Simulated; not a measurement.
# Run report: C2H12BNSi2, geometry relaxation (part 3 of 4)

C2H12BNSi2; RKS PBE0-D4/def2-TZVP.

Geometry of the input (Å):
```
B  -0.9090  -0.0247  -0.2581
C  -1.0522  -0.8219  -1.6130
C  -1.7958  -0.4586  0.9735
N  -0.0476  1.1219  -0.1716
Si 0.8774  1.6025  -1.5757
Si 0.0416  2.0108  1.3318
H  -0.1919  -0.7690  -2.2858
H  -1.9071  -0.4153  -2.1696
H  -1.2757  -1.8772  -1.4399
H  -2.7830  0.0126  0.8772
H  -1.9728  -1.5366  0.9849
H  -1.4115  -0.1731  1.9566
H  1.8682  0.5591  -1.9493
H  -0.0081  1.8519  -2.7419
H  1.6068  2.8535  -1.2514
H  0.9225  3.1878  1.1294
H  -1.3012  2.4837  1.7559
H  0.6124  1.1726  2.4188
```

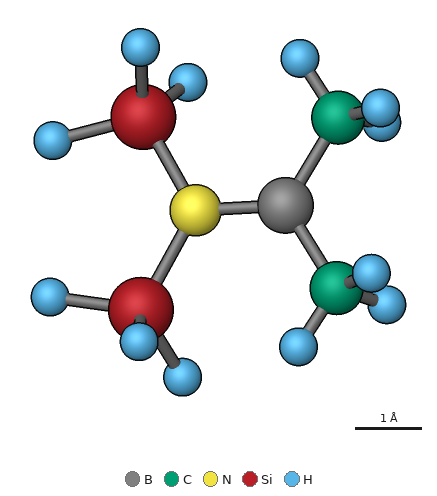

Fig. 1: The geometry at step 25 of the log (ball-and-stick view, seen at a tilt).

### Trajectory as extended XYZ, continued
```
18
Properties=species:S:1:pos:R:3:forces:R:3 step=18 energy=-20183.97743 accepted=F
B    -0.9216    0.0023   -0.2655   -0.0083   0.0168  -0.0047
C    -1.0798   -0.8048   -1.6132   -0.0006  -0.0108  -0.0106
C    -1.8179   -0.4444    0.9551   -0.0097  -0.0082   0.0126
N    -0.0358    1.1265   -0.1687    0.0008  -0.0145   0.0024
Si    0.9022    1.6005   -1.5680   -0.0003   0.0047  -0.0041
Si    0.0671    2.0086    1.3392   -0.0018   0.0054   0.0020
H    -0.3488   -0.5974   -2.3983   -0.0073  -0.0026   0.0078
H    -2.0706   -0.5956   -2.0363    0.0122  -0.0016   0.0061
H    -1.0622   -1.8821   -1.4210   -0.0003   0.0101  -0.0035
H    -2.8665   -0.2138    0.7270    0.0172  -0.0035   0.0028
H    -1.7761   -1.5304    1.0858   -0.0013   0.0140  -0.0001
H    -1.5947    0.0134    1.9219   -0.0033  -0.0065  -0.0119
H     1.8364    0.5224   -1.9839    0.0004   0.0003   0.0005
H     0.0223    1.9333   -2.7179   -0.0003  -0.0011  -0.0012
H     1.6948    2.8038   -1.2131    0.0015  -0.0009   0.0007
H     1.0155    3.1353    1.1573    0.0014  -0.0010   0.0004
H    -1.2556    2.5595    1.7316   -0.0008  -0.0006   0.0010
H     0.5643    1.1428    2.4397    0.0005   0.0001  -0.0002
18
Properties=species:S:1:pos:R:3:forces:R:3 step=19 energy=-20183.97745
B    -0.9210    0.0011   -0.2651    0.0044   0.0011   0.0012
C    -1.0783   -0.8059   -1.6130   -0.0013  -0.0011  -0.0024
C    -1.8166   -0.4454    0.9561   -0.0031  -0.0002   0.0020
N    -0.0347    1.1249   -0.1682   -0.0052  -0.0022  -0.0012
Si    0.9010    1.6009   -1.5685    0.0029  -0.0003  -0.0003
Si    0.0659    2.0090    1.3388    0.0021   0.0000   0.0018
H    -0.3399   -0.6062   -2.3930   -0.0011  -0.0003   0.0013
H    -2.0634   -0.5857   -2.0430    0.0014  -0.0003   0.0003
H    -1.0737   -1.8830   -1.4209    0.0000   0.0015  -0.0003
H    -2.8631   -0.2014    0.7340    0.0022  -0.0009   0.0007
H    -1.7865   -1.5321    1.0796    0.0002   0.0022  -0.0002
H    -1.5847    0.0038    1.9245   -0.0006  -0.0010  -0.0021
H     1.8383    0.5252   -1.9835   -0.0003  -0.0002  -0.0007
H     0.0196    1.9296   -2.7184    0.0001   0.0003   0.0001
H     1.6909    2.8061   -1.2146   -0.0007   0.0006  -0.0005
H     1.0114    3.1378    1.1557   -0.0007   0.0005  -0.0001
H    -1.2585    2.5557    1.7316    0.0002   0.0003  -0.0001
H     0.5664    1.1456    2.4397   -0.0006   0.0000   0.0004
18
Properties=species:S:1:pos:R:3:forces:R:3 step=20 energy=-20183.97746
B    -0.9227    0.0033   -0.2658   -0.0015   0.0060  -0.0011
C    -1.0804   -0.8043   -1.6133   -0.0011  -0.0047  -0.0037
C    -1.8183   -0.4442    0.9550   -0.0062  -0.0039   0.0052
N    -0.0356    1.1264   -0.1687   -0.0012  -0.0046   0.0004
Si    0.9022    1.6007   -1.5681    0.0016   0.0001  -0.0017
Si    0.0675    2.0086    1.3393    0.0006   0.0007   0.0022
H    -0.3497   -0.5966   -2.3985   -0.0022  -0.0010   0.0022
H    -2.0712   -0.5963   -2.0363    0.0044  -0.0003   0.0018
H    -1.0617   -1.8814   -1.4208   -0.0002   0.0040  -0.0015
H    -2.8674   -0.2190    0.7254    0.0087  -0.0022   0.0019
H    -1.7718   -1.5295    1.0881   -0.0004   0.0077   0.0000
H    -1.5980    0.0166    1.9207   -0.0019  -0.0033  -0.0052
H     1.8362    0.5225   -1.9838    0.0002   0.0003   0.0000
H     0.0224    1.9332   -2.7181   -0.0003   0.0005   0.0000
H     1.6954    2.8034   -1.2128   -0.0003   0.0000  -0.0002
H     1.0173    3.1341    1.1578   -0.0003  -0.0002   0.0001
H    -1.2549    2.5602    1.7320   -0.0001   0.0006  -0.0002
H     0.5639    1.1421    2.4397    0.0000   0.0003  -0.0001
18
Properties=species:S:1:pos:R:3:forces:R:3 step=21 energy=-20183.97746
B    -0.9229    0.0034   -0.2659    0.0021   0.0027   0.0005
C    -1.0804   -0.8044   -1.6134   -0.0016  -0.0030  -0.0029
C    -1.8183   -0.4442    0.9550   -0.0050  -0.0016   0.0032
N    -0.0353    1.1261   -0.1685   -0.0028  -0.0037  -0.0003
Si    0.9021    1.6007   -1.5681    0.0015   0.0012  -0.0015
Si    0.0676    2.0085    1.3394    0.0007   0.0016   0.0017
H    -0.3491   -0.5974   -2.3980   -0.0013  -0.0005   0.0015
H    -2.0707   -0.5955   -2.0370    0.0030  -0.0002   0.0011
H    -1.0629   -1.8814   -1.4208   -0.0002   0.0029  -0.0008
H    -2.8674   -0.2192    0.7256    0.0054  -0.0017   0.0012
H    -1.7717   -1.5295    1.0882    0.0000   0.0048  -0.0003
H    -1.5980    0.0165    1.9208   -0.0011  -0.0019  -0.0032
H     1.8365    0.5228   -1.9841   -0.0001   0.0001  -0.0001
H     0.0220    1.9333   -2.7179   -0.0003  -0.0003  -0.0002
H     1.6951    2.8036   -1.2130    0.0000  -0.0001   0.0001
H     1.0173    3.1341    1.1577    0.0001  -0.0003   0.0000
H    -1.2548    2.5603    1.7316   -0.0002   0.0000   0.0001
H     0.5639    1.1423    2.4400   -0.0003   0.0000  -0.0002
18
Properties=species:S:1:pos:R:3:forces:R:3 step=22 energy=-20183.97747
B    -0.9234    0.0039   -0.2660    0.0034  -0.0003   0.0013
C    -1.0809   -0.8040   -1.6135   -0.0014  -0.0011  -0.0009
C    -1.8186   -0.4441    0.9549   -0.0027   0.0007   0.0007
N    -0.0353    1.1261   -0.1684   -0.0026  -0.0019  -0.0005
Si    0.9022    1.6007   -1.5681    0.0007   0.0013  -0.0010
Si    0.0681    2.0083    1.3396    0.0004   0.0015   0.0009
H    -0.3498   -0.5969   -2.3982    0.0002   0.0002   0.0004
H    -2.0712   -0.5956   -2.0370    0.0008   0.0003   0.0001
H    -1.0629   -1.8809   -1.4208   -0.0004   0.0010  -0.0001
H    -2.8683   -0.2248    0.7235    0.0017  -0.0011   0.0002
H    -1.7670   -1.5287    1.0911    0.0005   0.0012  -0.0004
H    -1.6018    0.0201    1.9197   -0.0002  -0.0003  -0.0007
H     1.8362    0.5227   -1.9846   -0.0002  -0.0001   0.0001
H     0.0219    1.9339   -2.7176   -0.0001  -0.0006  -0.0001
H     1.6954    2.8034   -1.2129    0.0001  -0.0001   0.0002
H     1.0192    3.1328    1.1584    0.0003  -0.0004   0.0000
H    -1.2538    2.5617    1.7313    0.0000  -0.0002   0.0002
H     0.5630    1.1416    2.4404   -0.0004  -0.0002  -0.0003
18
Properties=species:S:1:pos:R:3:forces:R:3 step=23 energy=-20183.96901 accepted=F
B    -0.9386    0.0203   -0.2705    0.0142  -0.0771   0.0065
C    -1.0968   -0.7917   -1.6170    0.0037   0.0360   0.0396
C    -1.8289   -0.4399    0.9510   -0.3017  -0.1720   0.1427
N    -0.0345    1.1277   -0.1671    0.0064   0.0459   0.0043
Si    0.9037    1.6021   -1.5681   -0.0189   0.0024   0.0108
Si    0.0851    2.0021    1.3459   -0.0046   0.0089  -0.0137
H    -0.3794   -0.5742   -2.4099    0.0310   0.0130  -0.0245
H    -2.0948   -0.6082   -2.0297   -0.0381   0.0109  -0.0160
H    -1.0525   -1.8665   -1.4207   -0.0042  -0.0317   0.0140
H    -2.8995   -0.4052    0.6536    0.4662  -0.0301   0.1681
H    -1.6178   -1.5040    1.1834   -0.0971   0.4365  -0.0642
H    -1.7251    0.1356    1.8853   -0.0603  -0.2051  -0.2651
H     1.8260    0.5190   -1.9971   -0.0035  -0.0019   0.0034
H     0.0208    1.9540   -2.7105    0.0051  -0.0081   0.0034
H     1.7097    2.7950   -1.2084   -0.0003  -0.0017   0.0027
H     1.0795    3.0920    1.1774   -0.0096  -0.0174   0.0018
H    -1.2199    2.6068    1.7239    0.0203  -0.0124  -0.0006
H     0.5360    1.1153    2.4502   -0.0087   0.0037  -0.0132
18
Properties=species:S:1:pos:R:3:forces:R:3 step=24 energy=-20183.97749
B    -0.9230    0.0034   -0.2656   -0.0028  -0.0026   0.0004
C    -1.0809   -0.8038   -1.6136    0.0032   0.0035   0.0077
C    -1.8182   -0.4448    0.9555    0.0144   0.0090  -0.0095
N    -0.0352    1.1258   -0.1682    0.0035   0.0021   0.0003
Si    0.9010    1.6013   -1.5686   -0.0034   0.0007   0.0007
Si    0.0689    2.0079    1.3400   -0.0021  -0.0001  -0.0023
H    -0.3438   -0.6035   -2.3943    0.0050   0.0020  -0.0036
H    -2.0666   -0.5859   -2.0425   -0.0071   0.0029  -0.0026
H    -1.0740   -1.8806   -1.4211   -0.0011  -0.0067   0.0017
H    -2.8682   -0.2335    0.7215   -0.0183   0.0025  -0.0063
H    -1.7599   -1.5279    1.0963    0.0024  -0.0183   0.0006
H    -1.6064    0.0242    1.9185    0.0039   0.0075   0.0119
H     1.8364    0.5246   -1.9854    0.0002  -0.0004   0.0007
H     0.0194    1.9326   -2.7175    0.0006  -0.0008   0.0002
H     1.6926    2.8053   -1.2142    0.0001   0.0000   0.0002
H     1.0222    3.1306    1.1592    0.0008  -0.0003  -0.0001
H    -1.2523    2.5640    1.7306    0.0006  -0.0002   0.0004
H     0.5612    1.1404    2.4412    0.0002  -0.0007  -0.0005
18
Properties=species:S:1:pos:R:3:forces:R:3 step=25 energy=-20183.97792
B    -0.9219    0.0019   -0.2635   -0.0324  -0.0196  -0.0027
C    -1.0817   -0.8024   -1.6142   -0.0013  -0.0029   0.0095
C    -1.8163   -0.4484    0.9583    0.0613   0.0314  -0.0373
N    -0.0351    1.1243   -0.1670    0.0316   0.0260   0.0027
Si    0.8950    1.6044   -1.5710   -0.0223  -0.0039   0.0107
Si    0.0734    2.0060    1.3421   -0.0121  -0.0087  -0.0171
H    -0.3132   -0.6373   -2.3736   -0.0096  -0.0031   0.0093
H    -2.0432   -0.5351   -2.0717    0.0182  -0.0020   0.0074
H    -1.1324   -1.8786   -1.4222   -0.0037   0.0170  -0.0061
H    -2.8695   -0.2856    0.7079   -0.0630   0.0049  -0.0227
H    -1.7167   -1.5236    1.1263    0.0089  -0.0586   0.0037
H    -1.6345    0.0503    1.9114    0.0094   0.0256   0.0385
H     1.8372    0.5344   -1.9895    0.0022  -0.0011   0.0029
H     0.0061    1.9261   -2.7174    0.0045  -0.0017   0.0031
H     1.6782    2.8153   -1.2213   -0.0006   0.0001  -0.0002
H     1.0403    3.1175    1.1644    0.0009  -0.0015   0.0002
H    -1.2432    2.5774    1.7272    0.0061  -0.0005   0.0003
H     0.5507    1.1332    2.4457    0.0018  -0.0014  -0.0022
18
Properties=species:S:1:pos:R:3:forces:R:3 step=26 energy=-20183.97200 accepted=F
B    -0.9209   -0.0002   -0.2591   -0.1002  -0.0682  -0.0100
C    -1.0843   -0.7980   -1.6153   -0.1580  -0.1504  -0.2287
C    -1.8120   -0.4567    0.9645   -0.0548  -0.0524   0.0403
N    -0.0345    1.1211   -0.1641    0.0850   0.0855   0.0034
Si    0.8804    1.6119   -1.5768   -0.0557  -0.0134   0.0351
Si    0.0844    2.0015    1.3470   -0.0221  -0.0227  -0.0425
H    -0.2422   -0.7176   -2.3238   -0.2820  -0.0541   0.1953
H    -1.9869   -0.4146   -2.1406    0.3900  -0.1728   0.1961
H    -1.2719   -1.8715   -1.4251    0.0675   0.4041  -0.1112
H    -2.8739   -0.4127    0.6749    0.1684  -0.0241   0.0508
H    -1.6110   -1.5136    1.1973   -0.0369   0.1713  -0.0292
H    -1.7029    0.1131    1.8946   -0.0301  -0.0787  -0.1050
H     1.8409    0.5583   -1.9962    0.0018  -0.0007   0.0058
H    -0.0249    1.9077   -2.7184    0.0174  -0.0045   0.0142
H     1.6419    2.8401   -1.2387   -0.0073  -0.0036  -0.0024
H     1.0852    3.0850    1.1770   -0.0101  -0.0130   0.0024
H    -1.2204    2.6108    1.7194    0.0275  -0.0069  -0.0029
H     0.5259    1.1154    2.4552   -0.0003   0.0044  -0.0114
18
Properties=species:S:1:pos:R:3:forces:R:3 step=27 energy=-20183.96684 accepted=F
B    -0.9353    0.0120   -0.2669    0.3394  -0.0274   0.0715
C    -1.0895   -0.8006   -1.6062   -0.0466   0.0716  -0.0941
C    -1.8120   -0.4480    0.9526   -0.3790  -0.1387   0.1580
N    -0.0218    1.1178   -0.1646   -0.3445  -0.0543  -0.0942
Si    0.8853    1.6074   -1.5723    0.2661  -0.0148   0.0442
Si    0.0714    2.0057    1.3345    0.2047  -0.0079   0.0969
H    -0.2997   -0.6704   -2.3482    0.0351   0.0061  -0.0274
H    -2.0265   -0.4939   -2.0854   -0.0394  -0.0076  -0.0556
H    -1.1901   -1.8698   -1.4104   -0.0075  -0.0481   0.0192
H    -2.8783   -0.3093    0.7013    0.2115  -0.0140   0.0540
H    -1.6992   -1.5307    1.1144    0.0203   0.1855  -0.0234
H    -1.6448    0.0479    1.9136    0.0048  -0.0180  -0.0704
H     1.8730    0.5611   -1.9521   -0.0723  -0.0069  -0.0672
H     0.0036    1.9039   -2.7277   -0.0264  -0.0176  -0.0198
H     1.6537    2.8272   -1.2213   -0.0390   0.0464  -0.0303
H     1.0433    3.1116    1.1529   -0.0310   0.0454  -0.0017
H    -1.2406    2.5726    1.7320   -0.0364   0.0026  -0.0007
H     0.5806    1.1355    2.4256   -0.0597  -0.0023   0.0410
18
Properties=species:S:1:pos:R:3:forces:R:3 step=28 energy=-20183.97866
B    -0.9234    0.0032   -0.2632   -0.0070  -0.0008  -0.0036
C    -1.0838   -0.8002   -1.6133    0.0074   0.0099   0.0118
C    -1.8156   -0.4487    0.9579   -0.0127  -0.0052   0.0080
N    -0.0352    1.1252   -0.1671    0.0003   0.0075  -0.0016
Si    0.8927    1.6052   -1.5714    0.0036  -0.0033   0.0066
Si    0.0756    2.0049    1.3420    0.0064  -0.0043  -0.0019
H    -0.3076   -0.6462   -2.3662    0.0077  -0.0007  -0.0058
H    -2.0367   -0.5184   -2.0781   -0.0082   0.0059  -0.0072
H    -1.1521   -1.8746   -1.4222   -0.0051  -0.0126   0.0007
H    -2.8727   -0.3127    0.6982    0.0092  -0.0041  -0.0029
H    -1.6942   -1.5219    1.1377    0.0055   0.0044   0.0005
H    -1.6507    0.0642    1.9079    0.0001   0.0023  -0.0022
H     1.8412    0.5382   -1.9838   -0.0016   0.0000  -0.0019
H     0.0044    1.9191   -2.7200   -0.0009  -0.0019  -0.0008
H     1.6704    2.8204   -1.2245   -0.0023   0.0024  -0.0022
H     1.0485    3.1115    1.1659   -0.0006   0.0004   0.0007
H    -1.2375    2.5827    1.7286    0.0001   0.0001   0.0002
H     0.5499    1.1280    2.4436   -0.0020  -0.0002   0.0015
18
Properties=species:S:1:pos:R:3:forces:R:3 step=29 energy=-20183.97962
B    -0.9279    0.0071   -0.2631    0.0186  -0.0142   0.0014
C    -1.0879   -0.7955   -1.6135   -0.0064   0.0072  -0.0070
C    -1.8157   -0.4499    0.9585   -0.1114  -0.0522   0.0554
N    -0.0364    1.1265   -0.1667   -0.0129   0.0086  -0.0015
Si    0.8880    1.6070   -1.5727    0.0092  -0.0019   0.0013
Si    0.0820    2.0018    1.3441    0.0104   0.0008   0.0047
H    -0.2916   -0.6665   -2.3509   -0.0034  -0.0061   0.0035
H    -2.0215   -0.4816   -2.0980    0.0089  -0.0005  -0.0042
H    -1.1953   -1.8672   -1.4235   -0.0047   0.0057  -0.0021
H    -2.8778   -0.3812    0.6772    0.1365  -0.0157   0.0434
H    -1.6377   -1.5132    1.1719   -0.0142   0.1235  -0.0132
H    -1.6919    0.1008    1.8967   -0.0191  -0.0527  -0.0776
H     1.8447    0.5450   -1.9801   -0.0018   0.0019  -0.0017
H    -0.0027    1.9081   -2.7227   -0.0020  -0.0019  -0.0010
H     1.6562    2.8300   -1.2319   -0.0031   0.0009  -0.0022
H     1.0704    3.0956    1.1724   -0.0028  -0.0038   0.0013
H    -1.2238    2.5973    1.7292    0.0017  -0.0010  -0.0003
H     0.5418    1.1161    2.4448   -0.0034   0.0014  -0.0003
18
Properties=species:S:1:pos:R:3:forces:R:3 step=30 energy=-20183.98053
B    -0.9279    0.0062   -0.2617   -0.0021  -0.0031  -0.0035
C    -1.0895   -0.7936   -1.6136   -0.0524  -0.0473  -0.0801
C    -1.8146   -0.4520    0.9599   -0.1428  -0.0740   0.0730
N    -0.0377    1.1269   -0.1664   -0.0106   0.0042  -0.0036
Si    0.8811    1.6103   -1.5750    0.0190  -0.0006   0.0082
Si    0.0868    1.9987    1.3457    0.0184   0.0004   0.0043
H    -0.2659   -0.7009   -2.3302   -0.0749  -0.0195   0.0559
H    -1.9970   -0.4344   -2.1246    0.1163  -0.0441   0.0488
H    -1.2526   -1.8618   -1.4247    0.0138   0.1146  -0.0324
H    -2.8760   -0.4364    0.6627    0.1871  -0.0118   0.0604
H    -1.5946   -1.5025    1.2036   -0.0265   0.1616  -0.0227
H    -1.7259    0.1280    1.8854   -0.0190  -0.0750  -0.1002
H     1.8487    0.5561   -1.9777   -0.0072   0.0011  -0.0059
H    -0.0134    1.8991   -2.7252   -0.0002  -0.0054   0.0014
H     1.6395    2.8408   -1.2388   -0.0078   0.0026  -0.0049
H     1.0871    3.0822    1.1768   -0.0067  -0.0026   0.0010
H    -1.2135    2.6065    1.7309    0.0041  -0.0011  -0.0002
H     0.5382    1.1066    2.4447   -0.0084  -0.0001   0.0005
18
Properties=species:S:1:pos:R:3:forces:R:3 step=31 energy=-20183.98268
B    -0.9308    0.0087   -0.2626    0.0030  -0.0294   0.0063
C    -1.0894   -0.7921   -1.6148   -0.0524  -0.0412  -0.0586
C    -1.8158   -0.4513    0.9606   -0.0872  -0.0276   0.0357
N    -0.0395    1.1281   -0.1665    0.0162   0.0203   0.0019
Si    0.8795    1.6116   -1.5756   -0.0163  -0.0034  -0.0024
Si    0.0908    1.9957    1.3481   -0.0114  -0.0019  -0.0049
H    -0.2566   -0.7153   -2.3218   -0.0570  -0.0083   0.0483
H    -1.9837   -0.4202   -2.1381    0.0899  -0.0318   0.0390
H    -1.2720   -1.8565   -1.4263    0.0121   0.0930  -0.0224
H    -2.8730   -0.4652    0.6578    0.1130  -0.0116   0.0396
H    -1.5723   -1.4901    1.2227   -0.0134   0.0977  -0.0204
H    -1.7463    0.1439    1.8765   -0.0112  -0.0486  -0.0664
H     1.8446    0.5570   -1.9823    0.0059   0.0038   0.0049
H    -0.0177    1.8964   -2.7249    0.0001  -0.0018   0.0028
H     1.6339    2.8454   -1.2430   -0.0002  -0.0037  -0.0002
H     1.0940    3.0767    1.1813    0.0018  -0.0077   0.0015
H    -1.2072    2.6081    1.7342    0.0054   0.0018   0.0001
H     0.5344    1.0990    2.4465    0.0015   0.0003  -0.0050
18
Properties=species:S:1:pos:R:3:forces:R:3 step=32 energy=-20183.98611
B    -0.9306    0.0065   -0.2607   -0.0942   0.0501  -0.0254
C    -1.0930   -0.7873   -1.6163   -0.0159  -0.0662  -0.0360
C    -1.8177   -0.4519    0.9614   -0.0340  -0.0436   0.0489
N    -0.0471    1.1324   -0.1679    0.0476  -0.0100   0.0166
Si    0.8678    1.6159   -1.5795   -0.0073   0.0053   0.0131
Si    0.0984    1.9887    1.3518    0.0066  -0.0071  -0.0144
H    -0.2338   -0.7588   -2.2941   -0.0343  -0.0018   0.0319
H    -1.9439   -0.3659   -2.1714    0.0597  -0.0117   0.0403
H    -1.3421   -1.8383   -1.4355    0.0155   0.0603  -0.0169
H    -2.8620   -0.5599    0.6374    0.1023  -0.0037   0.0358
H    -1.5028   -1.4557    1.2808   -0.0298   0.0924  -0.0195
H    -1.8118    0.1904    1.8481   -0.0039  -0.0573  -0.0685
H     1.8524    0.5745   -1.9730   -0.0049  -0.0053  -0.0044
H    -0.0333    1.8779   -2.7314    0.0087  -0.0053   0.0058
H     1.6065    2.8614   -1.2553   -0.0088   0.0073  -0.0031
H     1.1259    3.0477    1.1923   -0.0030   0.0003  -0.0015
H    -1.1866    2.6261    1.7416    0.0078  -0.0015   0.0003
H     0.5268    1.0763    2.4433   -0.0121  -0.0022  -0.0029
```

Time and hardware: the PBE0-D4/def2-TZVP relaxation behind this (18 atoms in its input) took 69 s of wall time on one NVIDIA H100 GPU, with 4 threads of AMD EPYC 7R13. Command: `dft run in.yaml --threads 4 --pin off --events-out ev --progress --plain --max-ram 66560MiB --backend cuda --devices 0, --max-vram 37GiB`. The host and GPU were shared with other jobs. The program was a development build.
